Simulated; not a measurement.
**Single-point calculation of ZrIr**

The run: single-point calculation of ZrIr (Pm-3m, 2 atoms in the cell). Method and program: DFT PBEsol, scalar-relativistic, plane waves, PAW, no spin polarisation.

It belongs to a series of runs on one base structure; here: volume 17.443 Å³/atom. Figures and captions count atoms from 1; the log counts them from 0 in places.

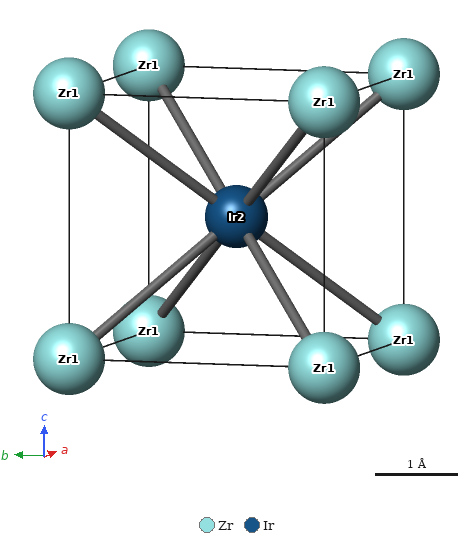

**Figure 1.** The structure as given in the input (ball-and-stick view of the cell of the calculation, seen at an oblique angle; atoms are numbered from 1 in the order of the input). Near neighbours in the crystal (not all of them lie inside the picture): Zr has 8 Ir at 2.83 Å; Ir has 8 Zr at 2.83 Å.

Input:
```yaml
crystal:
  lattice:
    - [3.2675080736, 0.0, 0.0]
    - [0.0, 3.2675080736, 0.0]
    - [0.0, 0.0, 3.2675080736]
  atoms:
    - { symbol: Zr, position: [0.0, 0.0, 0.0] }
    - { symbol: Ir, position: [0.5, 0.5, 0.5] }
basis:
  ecutwfc: 420
  ecutrho_ratio: 4
kpoints:
  mp_grid: { grid: [10, 10, 10] }
hamiltonian:
  xc: pbesol
scf:
  occupations: { method: gaussian, width: 0.05 }
output:
  forces: true
  stress: true
  eigenvalues: true
```

Launch command:
```bash
dft run input.yaml --threads 8 --pin off --max-ram 15360MiB --backend cpu --events-out ev --progress --plain --runs-dir out
```

The program's output:
```
Engine: dft, x86_64-unknown-linux-gnu
Pseudopotentials: kind: paw
Pseudopotential: Zr, paw, valence charge 12, recommended cutoff 420 eV (normal), Zr.paw
Pseudopotential: Ir, paw, valence charge 17, recommended cutoff 420 eV (normal), Ir.paw
Functional definition: PBEsol
  exchange = pbesol_x
  correlation = pbesol_c
Crystal: 2 atoms, lattice volume = 34.886 Å³
Basis set: ecut = 420 eV, 691 PW (Γ), exchange–correlation on 48×48×48 points (8 copies of the dense FFT grid, shifted against one another)
Bands: 19, of which v1, the nominal top of the filled ones, is band 15 counted from 1 (14 counted from 0)
Symmetry: 48 space group operations
Space group: Pm-3m (ITA 221), of the structure as read, at distance tolerance 3.3e-5 Å
k-points: 56 of 1000
Non-local potential: Zr, projectors of the file, l = 0: 3, l = 1: 2, l = 2: 2, l = 3: 2
Non-local potential: Ir, projectors of the file, l = 0: 3, l = 1: 2, l = 2: 2, l = 3: 1
PAW form: soft (Blöchl's): semilocal exchange-correlation on the pseudo side does not see the compensation charge
PAW frozen core: Zr, regenerated for the run's functional, and the local potential with it (the file was generated under x = pbe(κ = 0.804, μ = 0.2195149727645171), c = pbe(β = 0.06672455060314922))
PAW frozen core: Ir, regenerated for the run's functional, and the local potential with it (the file was generated under x = pbe(κ = 0.804, μ = 0.2195149727645171), c = pbe(β = 0.06672455060314922))
PAW one-centre angular grid: Zr, 590 points (default); XC on 64 Gauss nodes
PAW one-centre angular grid: Ir, 590 points (default); XC on 64 Gauss nodes
Initial density: superposition of atomic densities (neutral atoms: chi_scale 0, normalization atom), corrected by the library's trained network
Initial wavefunctions: pseudopotential atomic-orbital guess
Functional: x = pbesol(κ = 0.804, μ = 0.12345679012345678), c = pbesol(β = 0.046)
SCF iter   1: F=—  HF=-15929.197581 eV  |F-HF|=—  |Δ(HF+E_count)|=         —  Δρ=5.07e-3  dr2=2.91e-3  ethr=1.77e-3  ⟨swp⟩=4.2  Hψ=4238  notcnv=0
preconditioner: auto → none  [insulator: Δε(μ)=0.138 eV  Ē_g=5.721 eV  σ=0.050 eV  W_gap=0.53  n_scr=6 (ndim 8)  ℏωp=22.7 eV  f_vac=0.000  D(μ)=3.18/eV (n_scr^D=32)  ε∞_Penn≈16.7]
SCF iter   2: F=—  HF=-15929.197697 eV  |F-HF|=—  |Δ(HF+E_count)|=   1.16e-4  Δρ=2.35e-3  dr2=4.48e-4  ethr=1.00e-5  ⟨swp⟩=2.0  Hψ=1894  notcnv=0
SCF iter   3: F=—  HF=-15929.197688 eV  |F-HF|=—  |Δ(HF+E_count)|=   9.46e-6  Δρ=4.02e-4  dr2=1.64e-5  ethr=1.55e-6  ⟨swp⟩=1.0  Hψ=1045  notcnv=0
SCF iter   4: F=—  HF=-15929.197686 eV  |F-HF|=—  |Δ(HF+E_count)|=   1.65e-6  Δρ=2.52e-5  dr2=9.44e-8  ethr=5.66e-8  ⟨swp⟩=2.4  Hψ=1566  notcnv=0
iter 5 did not close the SCF: its close was put off for the readings that it lacked (scf_convergence_deferred on its scf_iter line)
SCF iter   5: F=-15929.197686 eV  HF=-15929.197686 eV  |F-HF|=1.64e-10  |Δ(HF+E_count)|=   3.32e-8  Δρ=5.09e-6  dr2=3.75e-9  ethr=3.26e-10  ⟨swp⟩=2.0  Hψ=1587  notcnv=0
SCF iter   6: F=-15929.197686 eV  HF=-15929.197686 eV  |F-HF|=1.64e-11  |Δ(HF+E_count)|=  9.04e-10  Δρ=2.67e-7  dr2=1.60e-11  ethr=1.29e-11  ⟨swp⟩=2.8  Hψ=3213  notcnv=0
SCF 1 converged in 6 iterations: F = -15929.197686 eV  dr2 = 1.60e-11
  greatest PAW one-centre occupation: 1.000 electrons in one spin orbital (limit 2), on the Ir atom at site 1 (counted from 0), in its partial waves of l = 0
```

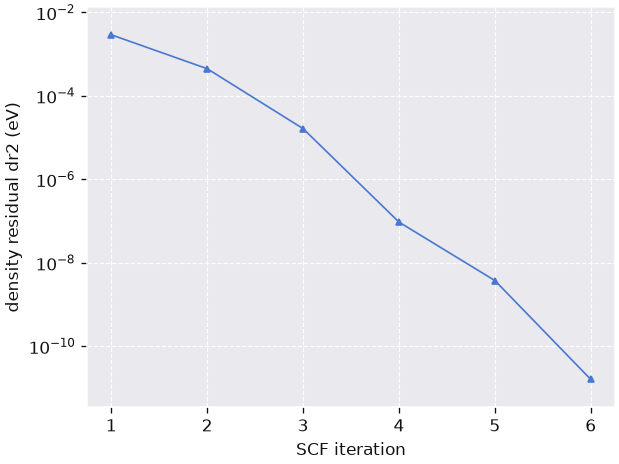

**Figure 2.** Convergence of the self-consistent field: density residual dr2 against the SCF iteration. The residual falls at every step.

```
SCF converged after 6 iterations
Free energy (F): -15929.197686 eV
Harris-Foulkes:  -15929.197686 eV  (|F-HF|=1.64e-11)
Internal energy: -15929.193705 eV  (E = F + TS)
E sigma→0 (E₀):  -15929.195696 eV
Entropy (-TS):   -0.003981 eV (-1.990 meV/atom)
Fermi energy:    20.052297 eV
--- Per-component energies (eV) ---
  E_band       = -206.960947
  E_kinetic    = 958.397280
  E_local      = -1886.538612  (includes V_loc(G=0)·N_el)
  E_nonlocal   = 157.946813
  E_hartree    = 685.659553
  E_xc         = -428.012115
  E_vxc        = -491.409381  (∫ρ·V_xc dr)
  E_paw        = -11989.067827  (= ΣΔE_a)
  E_vpaw       = -316.676075  (= ΣTr[D̂ρ^β])
  E_aug_tail   = 0.000078  (compensation charges beyond the density's cutoff)
  E_ewald      = -3428.009879
  E_core_change = 0.431005  (= ΣΔE_core)
  E_smearing   = -0.003981  (= −TS)
  E_closure    = -0.000000  (closes the sum)
  Σ components = -15929.197686   (vs F -15929.197686, Δ=0.00e0)
--- Forces (eV/Å), atoms counted from 1 ---
  atom   1  Zr     0.00000000    -0.00000000    -0.00000000
  atom   2  Ir     0.00000000     0.00000000     0.00000000
  max |Σ_I F_I| component: 8.02e-30 eV/Å
--- Stress (GPa, compression-positive) ---
        0.041233       0.000000       0.000000
       -0.000000       0.041233      -0.000000
        0.000000       0.000000       0.041233
  P = ⅓ Tr σ = 0.0412 GPa (0.412 kbar)
--- Band table (eV; the first three rows and the last of 56) ---
  k-point 0: bands = ["-72.2890", "-29.1770", "-29.1449", "-29.1449", "-29.1449", "-7.0503", "-7.0503", "-7.0503", "11.5742", "14.3096", "14.3096", "17.4756", "17.4756", "17.4756", "21.3454", "21.3454", "24.4707", "24.4707", "24.4707"]
  k-point 1: bands = ["-72.2889", "-29.2423", "-29.1443", "-29.1443", "-29.0804", "-7.1012", "-7.0484", "-7.0484", "11.7884", "14.4045", "14.4724", "17.4520", "17.4520", "17.5324", "21.0994", "21.4281", "23.7078", "23.7078", "24.3281"]
  k-point 2: bands = ["-72.2885", "-29.3148", "-29.1429", "-29.1429", "-29.0099", "-7.2324", "-7.0437", "-7.0437", "12.3983", "14.6801", "14.9079", "17.4009", "17.4009", "17.6902", "20.4534", "21.5604", "22.4898", "22.4898", "23.9539"]
  k-point 55: bands = ["-72.2848", "-29.1897", "-29.1897", "-29.1897", "-29.0593", "-7.4382", "-7.4382", "-7.4382", "16.3164", "16.3164", "16.3164", "17.3888", "17.3888", "17.3888", "19.3565", "19.3565", "22.9077", "24.7650", "24.7650"]
```

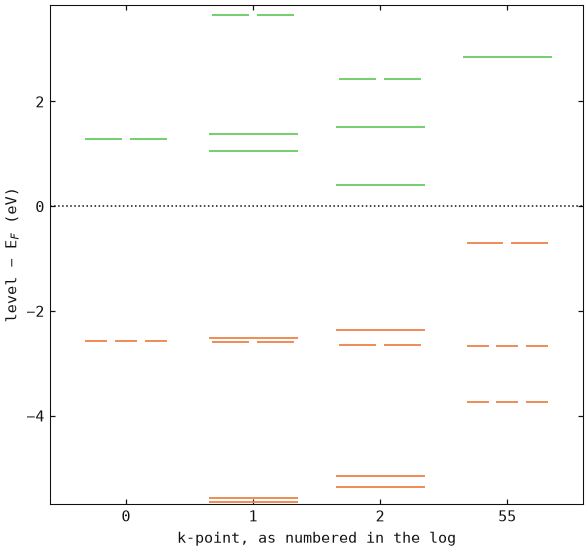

**Figure 3.** Kohn–Sham levels near the Fermi level (dotted) at the few k-points that the log prints; levels within 0.02 eV of each other stand side by side. The system is metallic on the full mesh.

Key numbers:

```json
{"quantity": "outcome", "value": "converged"}
{"quantity": "space group (tolerance 0.01 Å)", "value": "Pm-3m (221)"}
{"quantity": "electrons treated", "value": "29"}
{"quantity": "free energy", "value": "−15929.1977 eV"}
{"quantity": "Fermi energy", "value": "20.052 eV"}
{"quantity": "gap on the k-point mesh", "value": "none (metallic)"}
{"quantity": "pressure", "value": "0.04 GPa"}
{"quantity": "largest force (length of the vector)", "value": "under 0.001 eV/Å"}
{"quantity": "hardware", "value": "8 threads of Intel Xeon (Sapphire Rapids), 32 GiB of memory available, shared host"}
{"quantity": "peak memory", "value": "0.43 GiB"}
```

Spin–orbit coupling is left out, which matters for Ir.

Cost: the PBEsol single point behind this (2 atoms in its input) needed 0.41 s on 8 threads of Intel Xeon Platinum 8488C (Sapphire Rapids). The machine was shared, so the time is rough. The program was a development build.
